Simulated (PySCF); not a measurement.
**Atomic calculation for Eu⁻**

Eu⁻, configuration 1s2 2s2 2p6 3s2 3p6 3d10 4s2 4p6 4d10 4f7 5s2 5p6 6s2 6p1, multiplicity 9. Computed at this level: unrestricted r2SCAN0, ANO-RCC-VTZP, spin-free X2C-1e, Gaussian nucleus (PySCF).

Input:
```python
from pyscf import gto, scf, dft, mp, cc
import basis_set_exchange as bse
mol = gto.M(atom="Eu 0 0 0", charge=-1, spin=8, symmetry="D2h",
            basis=gto.basis.parse(bse.get_basis("ANO-RCC-VTZP", elements=["Eu"], fmt="nwchem")),
            nucmod="G")
mf = dft.UKS(mol, xc="HYB_MGGA_XC_R2SCAN0").sfx2c1e()
mf.irrep_nelec = {'Ag': (10, 10), 'B1g': (2, 2), 'B2g': (2, 2), 'B3g': (2, 2), 'Au': (1, 0), 'B1u': (6, 4), 'B2u': (7, 4), 'B3u': (6, 4)}
mf.kernel()
```

The script is an equivalent of what the driver set up; the driver started from orbitals of its own, so the log can be shorter than this script's would be, and it computed the properties (radii, ⟨L²⟩, response) afterwards. It held the occupations shell by shell, which the script's counts by irreducible representation don't always enforce.

Log (extracts):
```
damping factor = 0
level_shift factor = 0
DIIS = <class 'pyscf.scf.diis.CDIIS'>
diis_start_cycle = 1
diis_space = 10
diis_damp = 0
SCF conv_tol = 1e-09
SCF conv_tol_grad = None
number electrons alpha = 36  beta = 28
XC functionals = HYB_MGGA_XC_R2SCAN0
    M. Bursch, H. Neugebauer, S. Ehlert, and S. Grimme.,  J. Chem. Phys. 156, 134105 (2022)
cycle= 1 E= -10843.0999026803  delta_E= -0.0137  |g|= 0.179  |ddm|= 0.246
cycle= 2 E= -10843.0957748179  delta_E= 0.00413  |g|= 0.258  |ddm|= 0.132
cycle= 3 E= -10843.1045141962  delta_E= -0.00874  |g|= 0.0127  |ddm|= 0.0731
cycle= 4 E= -10843.1046902423  delta_E= -0.000176  |g|= 0.003  |ddm|= 0.0403
cycle= 5 E= -10843.1047245447  delta_E= -3.43e-05  |g|= 0.000723  |ddm|= 0.021
cycle= 6 E= -10843.1047285504  delta_E= -4.01e-06  |g|= 7.35e-05  |ddm|= 0.00988
cycle= 7 E= -10843.104728562  delta_E= -1.16e-08  |g|= 3.22e-05  |ddm|= 0.000339
cycle= 8 E= -10843.1047285627  delta_E= -7.04e-10  |g|= 6.35e-06  |ddm|= 6.73e-05
converged SCF energy = -10843.1047285627  <S^2> = 20.107417  2S+1 = 9.0238389
```

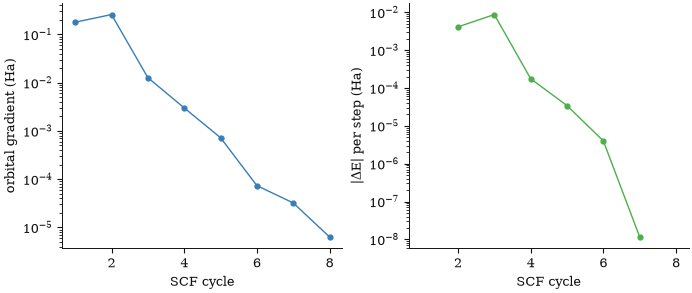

Fig. 1: Convergence: orbital gradient and change of the energy from step to step (the smallest changes aren't drawn) against the SCF cycle. The residual falls almost steadily, with no more than small rises or pauses. It goes from 0.18 to 6.4×10⁻⁶ in 8 steps.

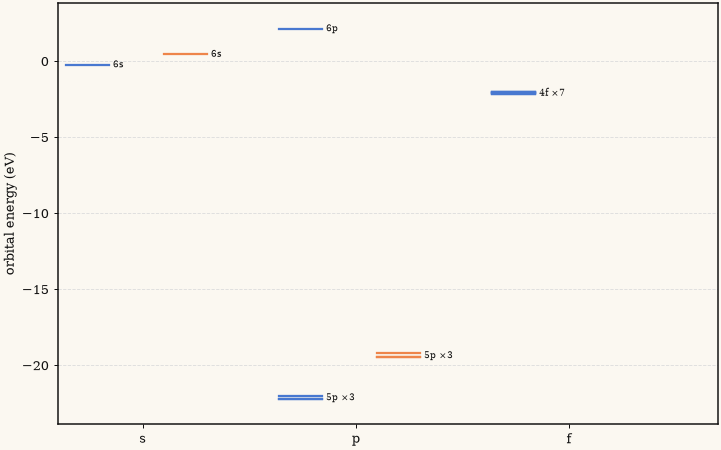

Fig. 2: Orbital energies of the mean field, from the top down to −22.2 eV, by angular momentum, α spin at the left of each column and β at the right; ×n counts the orbitals under one label. The highest filled orbital is 6p α at 2.13 eV, the lowest empty one d α at 3.57 eV. A filled level above zero isn't a property of the atom (see the remarks).

Key numbers:

- outcome: converged; a filled orbital lies above zero
- total energy: −10843.1047 hartree
- ⟨S²⟩: 20.107
- ⟨L²⟩: 2.29
- SCF iterations: 8
- hardware: 1 CPU thread, shared host
- CPU time: 15 s (integrals apart)

Remarks:

The highest filled orbital (6p, 2.13 eV) lies above zero. That is common for anions, where the functional's self-interaction leaves the outer electrons unbound; only the finite basis holds them, so such levels depend on it.
